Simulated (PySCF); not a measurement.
## Run report: NoH$_{2}$, single-point calculation

System: NoH$_{2}$ (No(H)2).
Method: RKS PBE0, No Stuttgart RSC 1997 with ECP60, H def2-SVP; non-relativistic Hamiltonian with a scalar-relativistic core potential; density fitting (PySCF 2.14.0).

It belongs to a series of runs on one base structure; here: finer grid at the relaxed geometry.

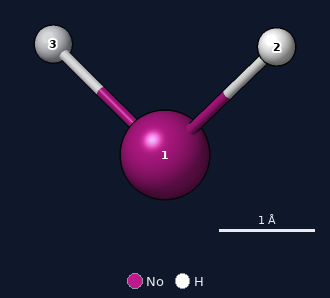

Figure 1. The structure (ball-and-stick view, seen at an oblique angle; atoms are numbered from 1 in the order of the input). Sticks mark near contacts. Bond lengths as drawn: H–No 2.03 Å.

## Key numbers

| quantity | value |
| --- | --- |
| outcome | converged |
| total energy | −949.556775 hartree |
| HOMO | −5.44 eV |
| LUMO | −1.25 eV |
| largest force (length of the vector) | 0.001 eV/Å |
| dipole moment | 5.56 D |
| hardware | 2 threads of Intel Xeon (Sapphire Rapids), 16 GiB of memory available, shared host |
| wall time | 8.7 s (CPU time 18 s) |
| peak memory | 0.94 GiB |

## The input
```python
mol = gto.M(atom='''
No     0.00000    -0.00000    -0.14369
H      1.66613    -0.00000     1.00778
H     -1.66613     0.00000     1.00778''',
    basis={'No': 'Stuttgart RSC 1997', 'H': 'def2-SVP'},
    ecp={'No': 'Stuttgart RSC 1997'},
    charge=0, spin=0)
mf = dft.RKS(mol, xc='PBE0')
mf.grids.atom_grid = (75, 302)  # f atoms: at least (60, 302), unpruned
mf = mf.density_fit()  # No AutoAux, H def2-universal-JKFIT
mf.conv_tol = 1e-09; mf.max_cycle = 55
mf.kernel(dm0)
```

The script is an equivalent of the set-up of the self-consistent field. The run itself was carried out by a driver, which started from the orbitals of the step before it where there was one and computed the further properties.

Launched with:
```bash
OMP_NUM_THREADS=2 python <driver script>
```

## What the program printed
```
init E= -949.556774467056
  HOMO = -0.199876753945997  LUMO = -0.0459165542686435  gap/eV = 4.18947
cycle= 1 E= -949.556774451223  delta_E= 1.58e-08  |g|= 0.00143  |ddm|= 0.00086
  HOMO = -0.199850080297011  LUMO = -0.0458997219443305  gap/eV = 4.18920
cycle= 2 E= -949.556773822331  delta_E= 6.29e-07  |g|= 0.00421  |ddm|= 0.00448
  HOMO = -0.199875234248648  LUMO = -0.0459153440567803  gap/eV = 4.18946
cycle= 3 E= -949.556774525194  delta_E= -7.03e-07  |g|= 0.000235  |ddm|= 0.00355
  HOMO = -0.199872355589363  LUMO = -0.0459138292271994  gap/eV = 4.18942
cycle= 4 E= -949.556774528313  delta_E= -3.12e-09  |g|= 2.7e-05  |ddm|= 0.000128
  HOMO = -0.199872959353119  LUMO = -0.0459143616753721  gap/eV = 4.18943
cycle= 5 E= -949.556774528353  delta_E= -4.07e-11  |g|= 5.39e-06  |ddm|= 1.88e-05
  HOMO = -0.199872607685059  LUMO = -0.0459141753815793  gap/eV = 4.18942
```

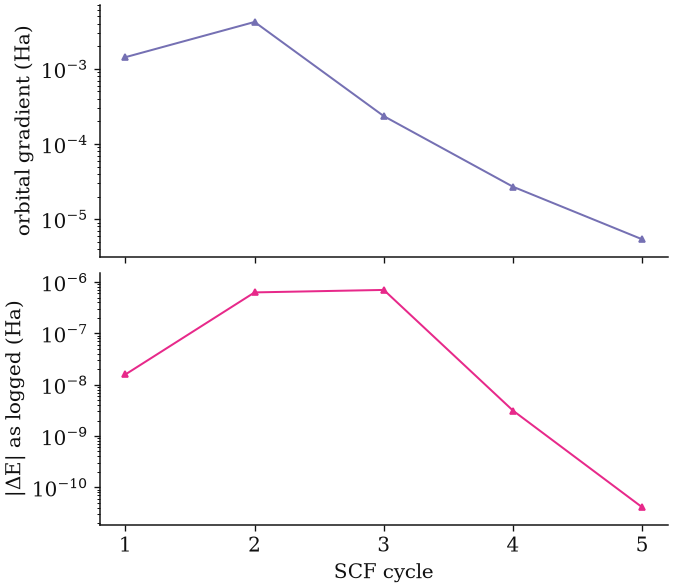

Figure 2. Convergence of the self-consistent field: orbital gradient and size of the energy change against the SCF cycle. The residual comes down, with one marked jump up, by a factor of about 3, at step 2.

```
Extra cycle  E= -949.556774528341  delta_E= 1.25e-11  |g|= 1.81e-05  |ddm|= 1.14e-05
converged SCF energy = -949.556774528341
```
